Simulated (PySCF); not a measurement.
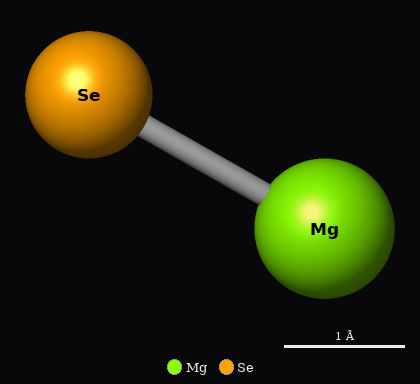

A diatomic species, drawn at its CCSD(T)/STO-3G (UHF) bond length. The species has charge +1 and is a spin doublet. Singly occupied orbitals: π↑. Program: PySCF 2.14.0; non-relativistic.

Give the equilibrium distance and the harmonic wavenumber with CCSD(T)/STO-3G (UHF); CCSD/STO-3G (UHF); PBE0/STO-3G (UKS); r2SCAN/STO-3G (UKS).

The species is MgSe⁺.

```
               level  r_e (Å)  ω_e (cm⁻¹)
CCSD(T)/STO-3G (UHF)    2.286         467
   CCSD/STO-3G (UHF)    2.288         462
   PBE0/STO-3G (UKS)    2.263         486
 r2SCAN/STO-3G (UKS)    2.267         483
```

The run warned: fragment energies failed.
